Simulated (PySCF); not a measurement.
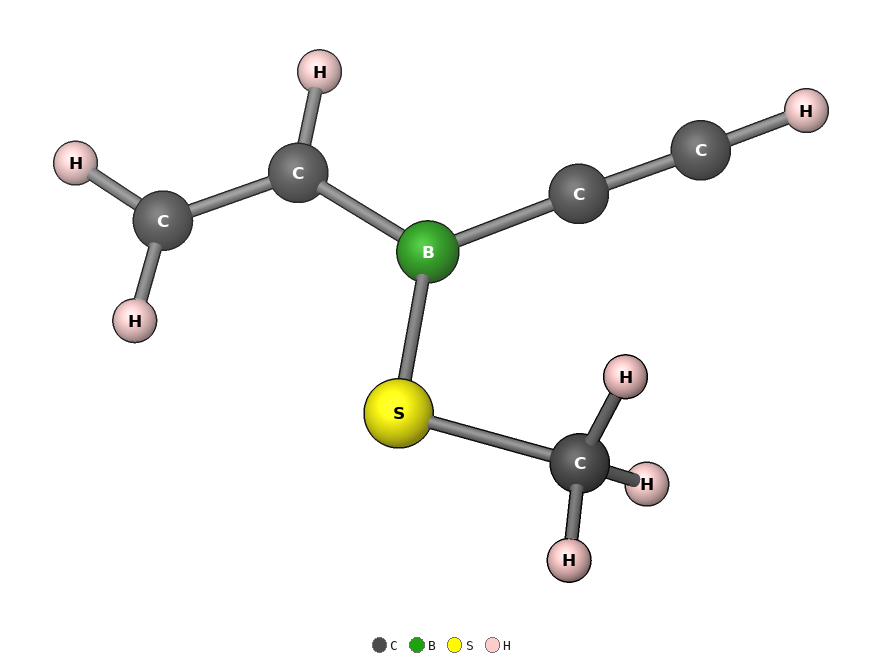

Ball-and-stick drawing of a structure. Every bond is drawn as one stick, whatever its order.

The computed structure is the end point of a GFN2-xTB optimisation. No frequency run is at hand to confirm it as a minimum.

What is the molecular formula?

C5H7BS, 14 atoms: 5 carbon, 7 hydrogen, 1 boron and 1 sulfur.

How many bonds of each kind are drawn?

7 C–H, 2 C–C, 2 C–B, 1 B–S, 1 C–S.

Describe its rings.

It has no ring.

What is its SMILES?

C#CB(C=C)SC

Name some functional groups or characteristic bonds that it holds.

Among them: alkene, alkyne.

More results for the same structure follow; atom numbers are the same in all pictures, views and colours differ.

## Geometry

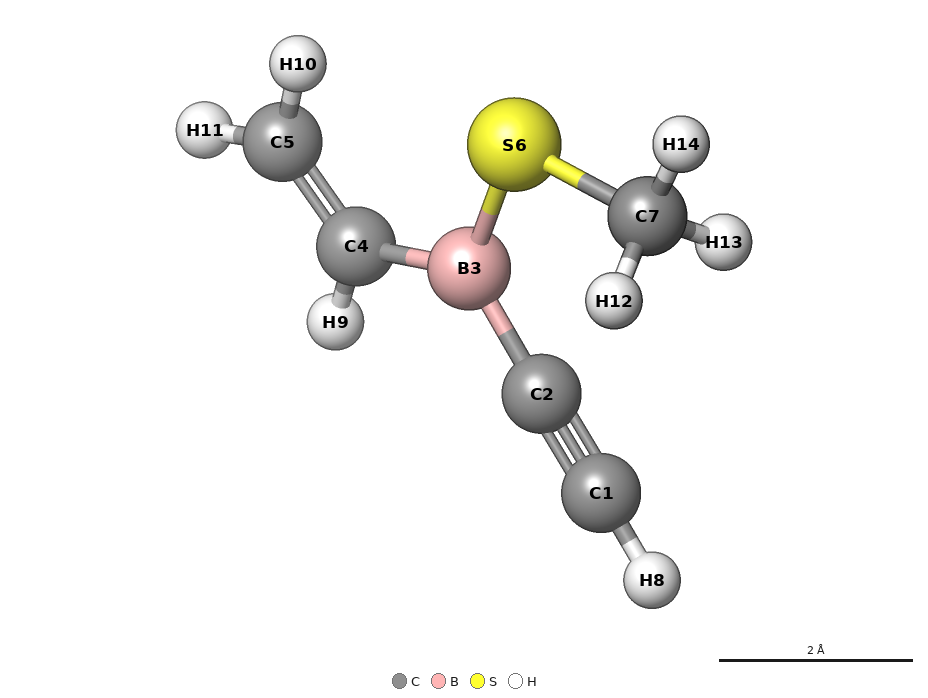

Numbered structure. No frequency run is at hand to confirm it as a minimum.

Give the bond lengths.

```json
{"bond": "C1–C2", "length (Å)": "1.205", "order": "triple"}
{"bond": "C1–H8", "length (Å)": "1.052", "order": "single"}
{"bond": "C2–B3", "length (Å)": "1.508", "order": "single"}
{"bond": "B3–C4", "length (Å)": "1.554", "order": "single"}
{"bond": "B3–S6", "length (Å)": "1.786", "order": "single"}
{"bond": "C4–C5", "length (Å)": "1.332", "order": "double"}
{"bond": "C4–H9", "length (Å)": "1.086", "order": "single"}
{"bond": "C5–H10", "length (Å)": "1.079", "order": "single"}
{"bond": "C5–H11", "length (Å)": "1.079", "order": "single"}
{"bond": "S6–C7", "length (Å)": "1.826", "order": "single"}
{"bond": "C7–H12", "length (Å)": "1.085", "order": "single"}
{"bond": "C7–H13", "length (Å)": "1.085", "order": "single"}
{"bond": "C7–H14", "length (Å)": "1.085", "order": "single"}
```

## Spin–spin coupling

No frequency run is at hand to confirm it as a minimum. Method: B3LYP/pcJ-1 indirect spin-spin coupling, non-relativistic, gas phase (PySCF 2.14.0). Isotopes: 11B, 13C, 1H, 33S.

Give the spin–spin coupling constants of these pairs, with the number of bonds between them: C2/B3, B3/S6, B3/C4, B3/H9, B3/C5, B3/H8, B3/H12, B3/H14, B3/H10.

```tsv
pair	bonds apart	J (Hz)
C2, B3	1	103.5
B3, S6	1	−5.3
B3, C4	1	75.2
B3, H9	2	4.2
B3, C5	2	1.7
B3, H8	3	3.7
B3, H12	3	2.1
B3, H14	3	8.1
B3, H10	3	8.2
```

## Quadrupole coupling

No frequency run is at hand to confirm it as a minimum. Electric field gradients from the ground-state density, B3LYP/pcJ-1 (PySCF 2.14.0), non-relativistic apart from any core potentials.

Give the largest field-gradient component, the quadrupole coupling constant and the asymmetry for 11B at B3 (Q = 40.59 mb), 33S at S6 (Q = −67.81 mb), 2H at H8 (Q = 2.86 mb), 2H at H9 (Q = 2.86 mb), 2H at H10 (Q = 2.86 mb), 2H at H11 (Q = 2.86 mb).

| atom | V_zz (a.u.) | e²qQ/h (MHz) | η |
| --- | --- | --- | --- |
| B3 | 0.370 | 3.53 | 0.40 |
| S6 | 1.920 | −30.6 | 0.40 |
| H8 | 0.377 | 0.253 | 0.02 |
| H9 | 0.308 | 0.207 | 0.04 |
| H10 | 0.316 | 0.212 | 0.05 |
| H11 | 0.320 | 0.215 | 0.03 |

## Dipole moment

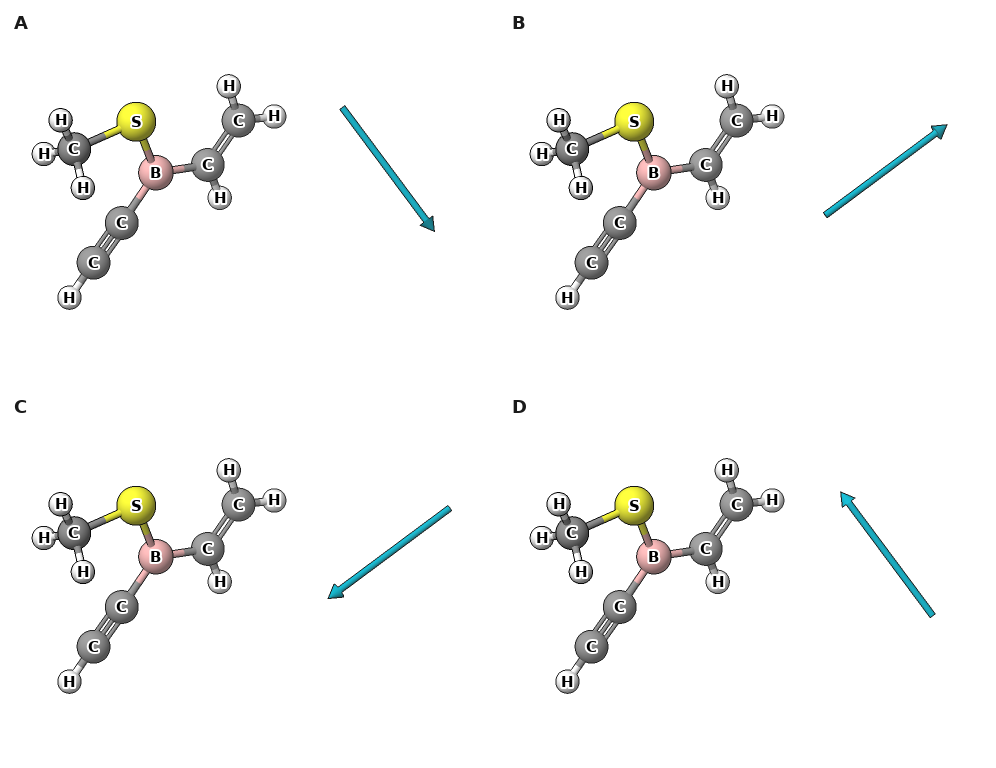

The same molecule four times, each with an arrow. No frequency run is at hand to confirm it as a minimum. Properties computed with B3LYP/pcJ-1, gas phase (PySCF 2.14.0).

Which arrow points along the dipole moment, from the negative to the positive end?

C. The dipole moment is 1.24 D.

The geometry is semi-empirical. Around B such bond lengths and angles can be off by a tenth of an ångström or more and by several degrees, and values that hang on the shape move with them.

The B3LYP/pcJ-1 indirect spin-spin coupling run behind this (14 atoms in its input) needed 82 s of wall time on one thread of Intel Xeon at 2.7 GHz, with a peak memory of 1.2 GiB. The host was shared with other jobs, which can slow a run.
